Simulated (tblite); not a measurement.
## Run report: C4H11GaO, geometry relaxation

The run: geometry relaxation of C4H11GaO. Method and program: GFN2-xTB geometry optimisation, gas phase (tblite 0.8.0).

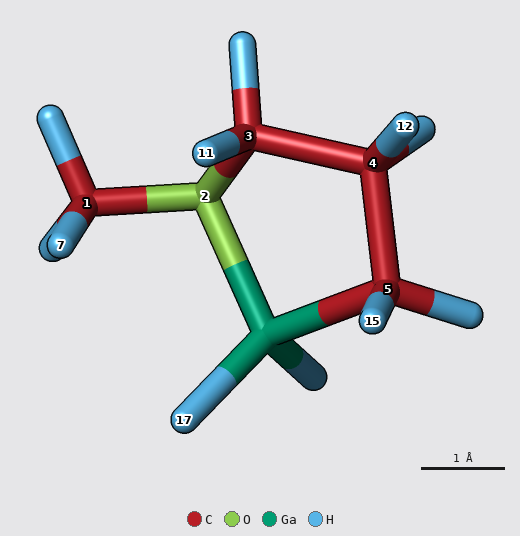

**Figure 1.** The input geometry (stick view, seen at a tilt; atoms are numbered from 1 in the order of the input). Sticks mark near contacts. Bond lengths as drawn: C–C 1.53 to 1.54 Å, C–Ga 1.94 Å, C–H 1.10 to 1.13 Å, C–O 1.41 to 1.42 Å, Ga–H 1.61 to 1.62 Å and Ga–O 1.84 Å.

### The input
```
{"job": {"xc": "GFN2-xTB", "basis": "xTB", "kind": "relax"}, "charge": 0, "multiplicity": 1}
C      2.133100     0.112100    -0.224300
O      0.903200     0.076400     0.491800
C      0.060200     1.121700     0.076500
C     -1.414300     0.808300     0.411200
C     -1.759300    -0.594200    -0.083300
Ga    -0.025500    -1.458500     0.081100
H      1.980500     0.009800    -1.327900
H      2.804500    -0.692500     0.130500
H      2.658600     1.070200    -0.024900
H      0.333900     2.064400     0.597200
H      0.105800     1.312000    -1.029100
H     -2.098100     1.551200    -0.029800
H     -1.545100     0.833900     1.534800
H     -2.538200    -1.072900     0.529400
H     -2.063200    -0.552500    -1.157100
H     -0.003700    -2.490800     1.329100
H      0.460600    -2.086700    -1.315100
```

The first line tells a small driver script what to run in tblite; the rest is the geometry in Å.

Launch command:
```bash
OMP_NUM_THREADS=1 python <driver script> task.json out
```

### Log
```
step      E/eV     max force
  0    -527.59792    3.189
  1    -527.85069    2.341
  2    -528.06308    1.031
  3    -528.13129    0.708
  4    -528.21295    0.718
  5    -528.25763    0.510
  6    -528.28515    0.443
  7    -528.30767    0.304
  8    -528.32608    0.276
  9    -528.33933    0.290
 10    -528.35180    0.288
 11    -528.36400    0.269
 12    -528.37354    0.224
 13    -528.38066    0.184
 14    -528.38628    0.168
 15    -528.39051    0.160
 16    -528.39371    0.129
 17    -528.39644    0.108
 18    -528.39939    0.123
 19    -528.40321    0.193
 20    -528.40795    0.203
 21    -528.41276    0.181
 22    -528.41733    0.171
 23    -528.42219    0.160
 24    -528.42731    0.181
 25    -528.43252    0.200
 26    -528.43711    0.155
 27    -528.44013    0.093
 28    -528.44181    0.080
 29    -528.44314    0.087
 30    -528.44467    0.096
 31    -528.44625    0.090
 32    -528.44760    0.072
 33    -528.44862    0.076
 34    -528.44949    0.063
 35    -528.45038    0.063
 36    -528.45131    0.073
 37    -528.45222    0.082
 38    -528.45306    0.072
 39    -528.45382    0.054
 40    -528.45455    0.063
 41    -528.45517    0.050
 42    -528.45561    0.047
 43    -528.45594    0.048
 44    -528.45629    0.059
 45    -528.45674    0.059
 46    -528.45733    0.063
 47    -528.45795    0.062
 48    -528.45844    0.054
 49    -528.45891    0.056
 50    -528.45941    0.056
 51    -528.45992    0.047
 52    -528.46036    0.047
 53    -528.46080    0.047
 54    -528.46130    0.060
 55    -528.46187    0.067
 56    -528.46238    0.074
 57    -528.46283    0.061
 58    -528.46313    0.037
 59    -528.46342    0.034
 60    -528.46368    0.039
 61    -528.46397    0.044
 62    -528.46425    0.037
 63    -528.46449    0.030
 64    -528.46466    0.028
 65    -528.46478    0.030
 66    -528.46488    0.030
 67    -528.46500    0.024
 68    -528.46513    0.026
 69    -528.46527    0.026
 70    -528.46540    0.032
 71    -528.46552    0.027
 72    -528.46563    0.022
 73    -528.46575    0.027
 74    -528.46590    0.034
 75    -528.46610    0.038
 76    -528.46630    0.034
 77    -528.46646    0.029
 78    -528.46656    0.026
 79    -528.46666    0.029
 80    -528.46675    0.029
 81    -528.46684    0.020
 82    -528.46690    0.017
 83    -528.46695    0.013
 84    -528.46698    0.016
 85    -528.46702    0.013
 86    -528.46706    0.013
 87    -528.46708    0.012
 88    -528.46710    0.010
 89    -528.46712    0.009
 90    -528.46714    0.007
 91    -528.46715    0.007
 92    -528.46716    0.007
 93    -528.46717    0.007
 94    -528.46718    0.008
 95    -528.46720    0.010
 96    -528.46723    0.013
 97    -528.46725    0.015
 98    -528.46729    0.015
 99    -528.46732    0.013
100    -528.46737    0.013
101    -528.46741    0.016
102    -528.46744    0.016
103    -528.46748    0.017
104    -528.46752    0.015
105    -528.46756    0.015
106    -528.46761    0.018
107    -528.46765    0.020
108    -528.46769    0.016
109    -528.46772    0.011
110    -528.46775    0.011
111    -528.46777    0.010
112    -528.46778    0.010
113    -528.46780    0.008
114    -528.46782    0.009
115    -528.46784    0.009
116    -528.46786    0.008
117    -528.46787    0.006
118    -528.46788    0.007
119    -528.46789    0.007
120    -528.46789    0.006
121    -528.46790    0.006
122    -528.46791    0.006
123    -528.46791    0.006
124    -528.46792    0.008
125    -528.46792    0.009
126    -528.46793    0.006
127    -528.46794    0.006
128    -528.46794    0.006
129    -528.46795    0.007
130    -528.46795    0.007
131    -528.46796    0.004
132    -528.46796    0.004
133    -528.46796    0.003
134    -528.46796    0.002
```

### Trajectory as extended XYZ (Å, eV, eV/Å), 6 of the 12 frames kept, from step=0 to step=134
```
17
Properties=species:S:1:pos:R:3:forces:R:3 step=0 energy=-527.59792
C     2.1331    0.1121   -0.2243    0.7590   0.3670  -0.0760
O     0.9032    0.0764    0.4918    1.0580   0.6930  -0.4170
C     0.0602    1.1217    0.0765   -1.1800   1.4960  -0.3670
C    -1.4143    0.8083    0.4112   -0.3720   0.1230   1.0900
C    -1.7593   -0.5942   -0.0833   -0.3530  -0.0080  -0.5260
Ga   -0.0255   -1.4585    0.0811   -0.4290  -3.1590  -0.0650
H     1.9805    0.0098   -1.3279    0.0620  -0.0120   0.6860
H     2.8045   -0.6925    0.1305   -0.5140   0.1050  -0.1160
H     2.6586    1.0702   -0.0249   -0.2670  -0.2450  -0.0880
H     0.3339    2.0644    0.5972    0.1830  -0.2460  -0.2160
H     0.1058    1.3120   -1.0291    0.1970  -0.3080   0.6360
H    -2.0981    1.5512   -0.0298    0.4240   0.1050   0.2180
H    -1.5451    0.8339    1.5348    0.1940   0.0730  -0.9940
H    -2.5382   -1.0729    0.5294   -0.2390   0.4500  -0.4290
H    -2.0632   -0.5525   -1.1571   -0.3680   0.0600   0.6290
H    -0.0037   -2.4908    1.3291    0.5020   0.3490  -0.3490
H     0.4606   -2.0867   -1.3151    0.3430   0.1580   0.3830
17
Properties=species:S:1:pos:R:3:forces:R:3 step=24 energy=-528.42731
C     2.1595    0.1672   -0.2124    0.0200   0.0390   0.0170
O     0.8452    0.0528    0.2971    0.0210   0.1330  -0.0970
C    -0.0018    1.1571   -0.0222   -0.0340  -0.0180  -0.0370
C    -1.4081    0.8038    0.4646    0.0960  -0.0240  -0.0380
C    -1.8308   -0.5694   -0.1041    0.0210   0.1460   0.0820
Ga   -0.2023   -1.7767    0.0727    0.0290   0.0550   0.0400
H     2.1729    0.1275   -1.3101   -0.0230   0.0250   0.1200
H     2.7196   -0.6807    0.1850   -0.0130   0.0180  -0.0370
H     2.6113    1.1063    0.1263    0.0240  -0.0360   0.0040
H     0.3914    2.0611    0.4727   -0.0870  -0.1030  -0.0270
H    -0.0010    1.3253   -1.1097   -0.0170  -0.0470   0.0690
H    -2.0993    1.6078    0.1747    0.1000  -0.1500   0.0110
H    -1.3808    0.7631    1.5598   -0.0150  -0.0740  -0.0990
H    -2.7385   -0.8976    0.4144   -0.0360   0.0450  -0.0810
H    -2.0901   -0.4566   -1.1697   -0.0430   0.0330   0.1160
H     0.2894   -2.5115    1.3565   -0.0260   0.0280   0.0260
H     0.5563   -2.2675   -1.2054   -0.0180  -0.0680  -0.0670
17
Properties=species:S:1:pos:R:3:forces:R:3 step=48 energy=-528.45844
C     2.1973    0.2219   -0.1899   -0.0190  -0.0290   0.0010
O     0.8519    0.0307    0.1904   -0.0390  -0.0170  -0.0330
C    -0.0101    1.1279   -0.0913    0.0100   0.0240  -0.0110
C    -1.3764    0.7674    0.4761    0.0190   0.0130  -0.0040
C    -1.8536   -0.5637   -0.1245   -0.0010   0.0100   0.0210
Ga   -0.2402   -1.7871    0.0740    0.0160  -0.0210  -0.0020
H     2.2908    0.3429   -1.2740    0.0120   0.0380   0.0120
H     2.7289   -0.6774    0.1192    0.0450   0.0000  -0.0060
H     2.6132    1.0992    0.3186    0.0110  -0.0310  -0.0140
H     0.3986    2.0317    0.3798   -0.0170   0.0290   0.0310
H    -0.0684    1.2905   -1.1753   -0.0080  -0.0030  -0.0140
H    -2.0736    1.5885    0.2836   -0.0060  -0.0150  -0.0130
H    -1.2664    0.6555    1.5589   -0.0140   0.0080   0.0080
H    -2.7769   -0.8675    0.3791   -0.0220   0.0020   0.0150
H    -2.1209   -0.4068   -1.1796    0.0230  -0.0110   0.0080
H     0.2726   -2.3827    1.4226   -0.0260   0.0000  -0.0010
H     0.4262   -2.4591   -1.1775    0.0160   0.0040   0.0030
17
Properties=species:S:1:pos:R:3:forces:R:3 step=85 energy=-528.46702
C     2.1986    0.2279   -0.2147   -0.0040   0.0040   0.0020
O     0.8377    0.0104    0.0879    0.0060   0.0050  -0.0050
C    -0.0104    1.1373   -0.1089   -0.0060  -0.0020   0.0060
C    -1.3755    0.7681    0.4589   -0.0040   0.0050   0.0080
C    -1.8473   -0.5760   -0.1180   -0.0040   0.0090  -0.0010
Ga   -0.2421   -1.8031    0.1101    0.0080  -0.0100   0.0030
H     2.3249    0.5597   -1.2500    0.0050  -0.0050  -0.0070
H     2.7028   -0.7278   -0.0734    0.0090  -0.0020  -0.0060
H     2.6267    0.9754    0.4622   -0.0020   0.0020   0.0000
H     0.4132    2.0061    0.4136   -0.0010  -0.0080  -0.0030
H    -0.0796    1.3661   -1.1809    0.0010  -0.0030   0.0090
H    -2.0802    1.5785    0.2496    0.0000   0.0000  -0.0060
H    -1.2730    0.6757    1.5446   -0.0020  -0.0040   0.0020
H    -2.7756   -0.8647    0.3865   -0.0050   0.0000  -0.0060
H    -2.1045   -0.4420   -1.1782   -0.0020   0.0060  -0.0050
H     0.2404   -2.3386    1.4952    0.0010   0.0010   0.0070
H     0.4368   -2.5408   -1.0944    0.0010   0.0020   0.0020
17
Properties=species:S:1:pos:R:3:forces:R:3 step=109 energy=-528.46772
C     2.1962    0.2305   -0.2390    0.0080  -0.0020   0.0020
O     0.8411    0.0066    0.0848   -0.0040  -0.0070  -0.0080
C    -0.0079    1.1365   -0.0888    0.0060   0.0010  -0.0010
C    -1.3767    0.7604    0.4647    0.0050   0.0010  -0.0050
C    -1.8436   -0.5754   -0.1345    0.0010   0.0040   0.0030
Ga   -0.2461   -1.8069    0.1299   -0.0010   0.0070   0.0020
H     2.3054    0.5662   -1.2755   -0.0060  -0.0060   0.0050
H     2.7094   -0.7224   -0.1096   -0.0060   0.0020  -0.0010
H     2.6306    0.9785    0.4332    0.0040   0.0010   0.0000
H     0.4162    1.9928    0.4532   -0.0040   0.0080   0.0000
H    -0.0717    1.3879   -1.1559   -0.0060   0.0010   0.0030
H    -2.0786    1.5743    0.2584    0.0020  -0.0030   0.0060
H    -1.2839    0.6526    1.5501   -0.0020   0.0030  -0.0050
H    -2.7879   -0.8585    0.3425   -0.0010  -0.0100  -0.0050
H    -2.0699   -0.4327   -1.2008   -0.0020   0.0060   0.0060
H     0.2170   -2.3152    1.5327   -0.0020  -0.0010  -0.0040
H     0.4434   -2.5634   -1.0555    0.0080  -0.0060   0.0020
17
Properties=species:S:1:pos:R:3:forces:R:3 step=134 energy=-528.46796
C     2.1946    0.2290   -0.2493    0.0020   0.0000  -0.0010
O     0.8403    0.0076    0.0794    0.0000  -0.0010   0.0010
C    -0.0082    1.1394   -0.0831    0.0000   0.0000   0.0000
C    -1.3764    0.7570    0.4681    0.0000   0.0000  -0.0010
C    -1.8410   -0.5739   -0.1439    0.0010  -0.0010   0.0000
Ga   -0.2454   -1.8048    0.1344   -0.0010  -0.0010   0.0000
H     2.2992    0.5668   -1.2854    0.0000   0.0000   0.0010
H     2.7047   -0.7261   -0.1251   -0.0010   0.0020  -0.0010
H     2.6351    0.9736    0.4228   -0.0010  -0.0010   0.0000
H     0.4155    1.9917    0.4657   -0.0010   0.0000   0.0000
H    -0.0744    1.4004   -1.1477    0.0000   0.0000   0.0000
H    -2.0795    1.5717    0.2704    0.0000   0.0010   0.0000
H    -1.2831    0.6391    1.5523    0.0010   0.0010   0.0000
H    -2.7879   -0.8623    0.3248    0.0000   0.0010  -0.0010
H    -2.0607   -0.4221   -1.2100    0.0000   0.0000   0.0000
H     0.1962   -2.3014    1.5484    0.0000   0.0000  -0.0010
H     0.4639   -2.5737   -1.0316    0.0010   0.0000   0.0000
```

### Key numbers

| quantity | value |
| --- | --- |
| outcome | converged |
| total energy | −528.4680 eV |
| hardware | 1 CPU thread, shared host |
| wall time | 0.76 s |
| peak memory | 0.18 GiB |

Hardware: one thread of Arm Neoverse V1. The machine was shared with other jobs.
